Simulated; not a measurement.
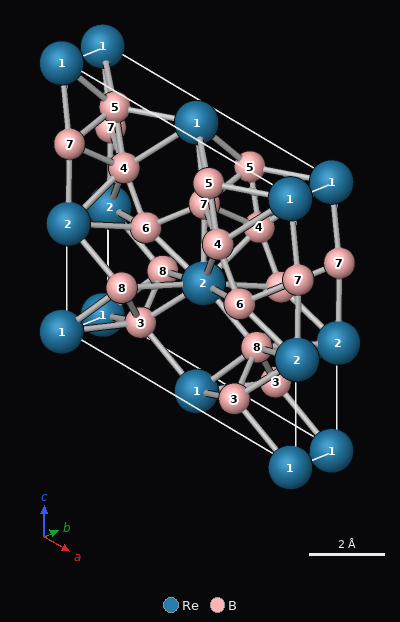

**Figure 1.** The input geometry (ball-and-stick view of the cell 2 times as large as that of the calculation, set on its symmetry axes, seen slightly off an axis; atoms are numbered from 1 in the order of the input).

## ReB3: single-point calculation

ReB3 (Cm, 8 atoms in the cell), computed with DFT, PBE, plane waves, PAW, no spin polarisation.

The structure was made by swapping elements on the sites of another compound; it need not be a known phase. Figures and captions count atoms from 1; the log counts them from 0 in places.

The input
```yaml
crystal:
  lattice:
    - [3.7167130409, -1.4700585928, 0.0012540437]
    - [3.7167130409, 1.4700585928, 0.0012540437]
    - [-3.2565068169, 0.0, 6.5856494898]
  atoms:
    - { symbol: Re, position: [0.0231363485, 0.0231363485, 0.0135791257] }
    - { symbol: Re, position: [0.9931686354, 0.9931686354, 0.5966601582] }
    - { symbol: B, position: [0.267709655, 0.267709655, 0.8814098017] }
    - { symbol: B, position: [0.3393750662, 0.3393750662, 0.3418165413] }
    - { symbol: B, position: [0.3799349327, 0.3799349327, 0.1359603657] }
    - { symbol: B, position: [0.2444192371, 0.2444192371, 0.5159894629] }
    - { symbol: B, position: [0.9885418492, 0.9885418492, 0.2974969713] }
    - { symbol: B, position: [0.760317202, 0.760317202, 0.7170875733] }
basis:
  ecutwfc: 420
  xc_grid: 2
kpoints:
  mp_grid: { grid: [14, 14, 6] }
hamiltonian:
  xc: pbe
scf:
  occupations: { method: gaussian, width: 0.1 }
output:
  forces: true
  eigenvalues: true
  stress: true
```

Run on 1 thread of Intel Xeon (Granite Rapids), 192 GiB of memory available, shared host.

Launched with:
```bash
dft run input.yaml --threads 1 --pin off --max-ram 2560MiB --backend cpu --events-out ev --progress --plain --runs-dir out
```

The program's output
```
Engine: dft, x86_64-unknown-linux-gnu
Pseudopotentials: kind: paw
Pseudopotential: Re, paw, valence charge 15, recommended cutoff 420 eV (normal), Re.paw
Pseudopotential: B, paw, valence charge 3, recommended cutoff 420 eV (normal), B.paw
Functional definition: PBE
  parameter kappa = 0.804
  parameter beta = 0.06672455060314922
  exchange = pbe_x(kappa = kappa, mu = beta*pi^2/3)
  correlation = pbe_c(beta = beta)
Crystal: 8 atoms, lattice volume = 71.977 Å³
Basis set: ecut = 420 eV, 1421 PW (Γ), exchange–correlation on 54×54×100 points (8 copies of the dense FFT grid, shifted against one another)
Bands: 32, of which v1, the nominal top of the filled ones, is band 24 counted from 1 (23 counted from 0)
Symmetry: 2 space group operations
Space group: Cm (ITA 8), of the structure as read, at distance tolerance 4.2e-5 Å
k-points: 324 of 1176 (time reversal used)
Non-local potential: Re, projectors of the file, l = 0: 3, l = 1: 2, l = 2: 2, l = 3: 1
Non-local potential: B, projectors of the file, l = 0: 2, l = 1: 2, l = 2: 1
PAW form: soft (Blöchl's): semilocal exchange-correlation on the pseudo side does not see the compensation charge
PAW one-centre angular grid: Re, 590 points (default); XC on 64 Gauss nodes
PAW one-centre angular grid: B, 110 points (default); XC on 64 Gauss nodes
Initial density: superposition of atomic densities (neutral atoms: chi_scale 0, normalization atom), corrected by the library's trained network
Initial wavefunctions: pseudopotential atomic-orbital guess
Functional: x = pbe(κ = 0.804, μ = 0.2195149727645171), c = pbe(β = 0.06672455060314922)
SCF iter   1: F=—  HF=-22672.310318 eV  |F-HF|=—  |Δ(HF+E_count)|=         —  Δρ=1.06e-2  dr2=9.44e-2  ethr=1.77e-3  ⟨swp⟩=5.9  Hψ=44196  notcnv=0  defer=4
preconditioner: auto → Kerker (q_TF=auto, 2.550 Å⁻¹)  [metal: Δε(μ)=0.010 eV  Ē_g=9.279 eV  σ=0.100 eV  W_gap=0.05  n_scr=20 (ndim 8)  ℏωp=24.8 eV  f_vac=0.000  D(μ)=1.18/eV (n_scr^D=4)]
SCF iter   2: F=—  HF=-22672.299470 eV  |F-HF|=—  |Δ(HF+E_count)|=   1.08e-2  Δρ=6.08e-3  dr2=3.85e-2  ethr=1.97e-4  ⟨swp⟩=1.0  Hψ=12960  notcnv=0  defer=22
SCF iter   3: F=—  HF=-22672.292815 eV  |F-HF|=—  |Δ(HF+E_count)|=   6.65e-3  Δρ=7.53e-4  dr2=9.79e-4  ethr=8.02e-5  ⟨swp⟩=2.4  Hψ=13601  notcnv=0  defer=22
SCF iter   4: F=—  HF=-22672.292698 eV  |F-HF|=—  |Δ(HF+E_count)|=   1.17e-4  Δρ=1.49e-4  dr2=4.81e-5  ethr=2.04e-6  ⟨swp⟩=2.1  Hψ=13006  notcnv=0  defer=22
SCF iter   5: F=—  HF=-22672.292691 eV  |F-HF|=—  |Δ(HF+E_count)|=   6.84e-6  Δρ=5.46e-5  dr2=3.95e-6  ethr=1.00e-7  ⟨swp⟩=2.2  Hψ=13568  notcnv=0  defer=22
SCF iter   6: F=—  HF=-22672.292691 eV  |F-HF|=—  |Δ(HF+E_count)|=   2.90e-8  Δρ=1.27e-5  dr2=1.41e-7  ethr=8.22e-9  ⟨swp⟩=2.2  Hψ=13856  notcnv=0  defer=22
SCF iter   7: F=-22672.292691 eV  HF=-22672.292691 eV  |F-HF|=6.51e-10  |Δ(HF+E_count)|=   5.28e-8  Δρ=2.40e-6  dr2=5.37e-9  ethr=2.08e-10  ⟨swp⟩=9.2  Hψ=43183  notcnv=0
SCF 1 converged in 7 iterations: F = -22672.292691 eV  dr2 = 5.37e-9
  greatest PAW one-centre occupation: 1.000 electrons in one spin orbital (limit 2), on the Re atom at site 1 (counted from 0), in its partial waves of l = 0
```

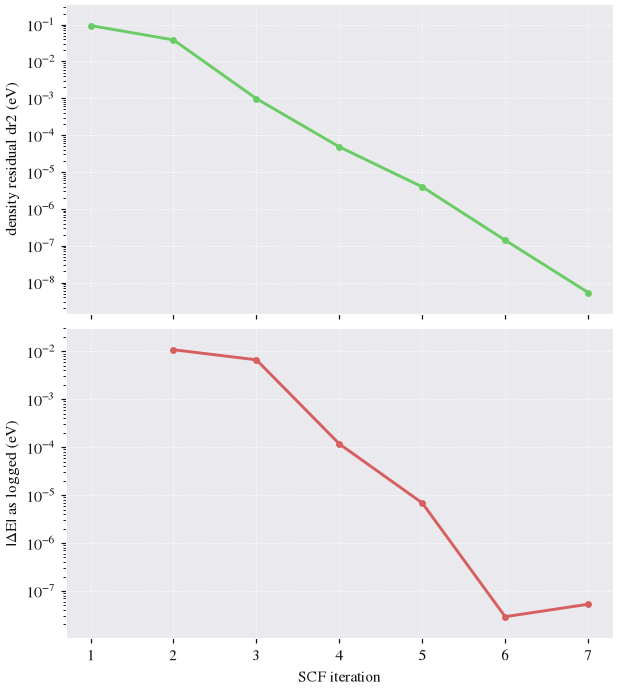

**Figure 2.** Convergence of the self-consistent field: density residual dr2 and size of the energy change against the SCF iteration. The residual falls at every step.

```
SCF converged after 7 iterations
Free energy (F): -22672.292691 eV
Harris-Foulkes:  -22672.292691 eV  (|F-HF|=6.51e-10)
Internal energy: -22672.285453 eV  (E = F + TS)
E sigma→0 (E₀):  -22672.289072 eV
Entropy (-TS):   -0.007239 eV (-0.905 meV/atom)
Fermi energy:    15.960846 eV
--- Per-component energies (eV) ---
  E_band       = -242.777100
  E_kinetic    = 1379.087555
  E_local      = -2480.751972  (includes V_loc(G=0)·N_el)
  E_nonlocal   = 163.141441
  E_hartree    = 918.884621
  E_xc         = -1002.927351
  E_vxc        = -839.954563  (∫ρ·V_xc dr)
  E_paw        = -17789.058421  (= ΣΔE_a)
  E_vpaw       = -302.067382  (= ΣTr[D̂ρ^β])
  E_aug_tail   = -0.000165  (compensation charges beyond the density's cutoff)
  E_ewald      = -3860.661160
  E_smearing   = -0.007239  (= −TS)
  E_closure    = 0.000000  (closes the sum)
  Σ components = -22672.292691   (vs F -22672.292691, Δ=0.00e0)
--- Forces (eV/Å), atoms counted from 1 ---
  atom   1  Re    -0.00051270    -0.00000000     0.00100714
  atom   2  Re    -0.00187304     0.00000000    -0.00015818
  atom   3  B      0.00067576     0.00000000     0.00081786
  atom   4  B      0.00016293    -0.00000000    -0.00092976
  atom   5  B     -0.00025889     0.00000000     0.00046432
  atom   6  B      0.00132800     0.00000000    -0.00137194
  atom   7  B      0.00035344     0.00000000     0.00002359
  atom   8  B      0.00007603    -0.00000000     0.00014201
  max |Σ_I F_I| component: 4.85e-5 eV/Å
--- Stress (GPa, compression-positive) ---
       -0.014891       0.000000      -0.003871
        0.000000      -0.015000      -0.000000
       -0.003872      -0.000000       0.018597
  P = ⅓ Tr σ = -0.0038 GPa (-0.038 kbar)
--- Band table (eV; the first three rows and the last of 324) ---
  k-point 0: bands = ["-64.2762", "-64.1028", "-26.3686", "-26.2848", "-26.1386", "-26.0945", "-26.0692", "-25.7246", "1.2827", "3.9148", "4.6116", "8.4950", "9.1155", "10.3443", "10.7992", "10.8872", "11.2154", "11.4785", "12.3077", "12.4934", "13.2960", "14.2858", "15.0437", "15.6607", "17.1109", "18.7123", "18.9917", "19.8525", "20.4052", "21.1726", "21.7265", "21.7655"]
  k-point 1: bands = ["-64.2762", "-64.1028", "-26.3684", "-26.2847", "-26.1386", "-26.0947", "-26.0692", "-25.7246", "1.3600", "3.4541", "5.1260", "8.3239", "8.9867", "10.2359", "10.7785", "10.9688", "11.3321", "11.5070", "12.3075", "12.6374", "13.5002", "14.2277", "14.9932", "15.4863", "17.3746", "18.4519", "19.0950", "19.8113", "20.3456", "21.1495", "21.4826", "21.6577"]
  k-point 2: bands = ["-64.2762", "-64.1028", "-26.3681", "-26.2845", "-26.1385", "-26.0954", "-26.0692", "-25.7246", "1.5650", "2.8747", "5.8701", "7.7737", "8.9501", "9.9930", "10.6739", "11.0627", "11.5715", "11.6667", "12.2954", "12.9085", "13.9055", "14.1470", "14.9002", "15.1805", "17.9025", "17.9071", "19.2587", "19.7565", "20.1762", "20.8426", "21.3829", "21.5679"]
  k-point 323: bands = ["-64.2759", "-64.1025", "-26.3753", "-26.3004", "-26.1595", "-26.0959", "-26.0723", "-25.7269", "2.8559", "4.2602", "5.0419", "6.5470", "8.2847", "9.0438", "10.7341", "10.9357", "11.9670", "12.3399", "13.3157", "13.3958", "13.9409", "14.0433", "14.4023", "15.3466", "16.8654", "17.0439", "17.8193", "18.0959", "19.5974", "20.6914", "21.3236", "22.2972"]
```

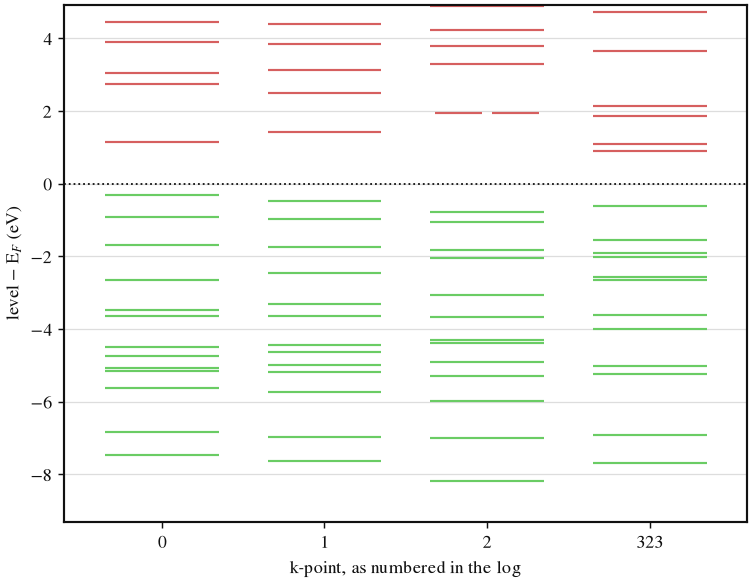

**Figure 3.** Kohn–Sham levels near the Fermi level (dotted) at the few k-points that the log prints; levels within 0.02 eV of each other stand side by side. The system is metallic on the full mesh.

Key numbers

| quantity | value |
| --- | --- |
| outcome | converged |
| space group (tolerance 0.01 Å) | Cm (8) |
| electrons treated | 48 |
| free energy | −22672.2927 eV |
| Fermi energy | 15.961 eV |
| gap on the k-point mesh | none (metallic) |
| pressure | 0.00 GPa |
| largest force (length of the vector) | 0.002 eV/Å |
| wall time | 28 s |
| peak memory | 0.81 GiB |

Settings chosen away from the usual ones: basis.xc_grid set to 2. Spin–orbit coupling is left out, which matters for Re.
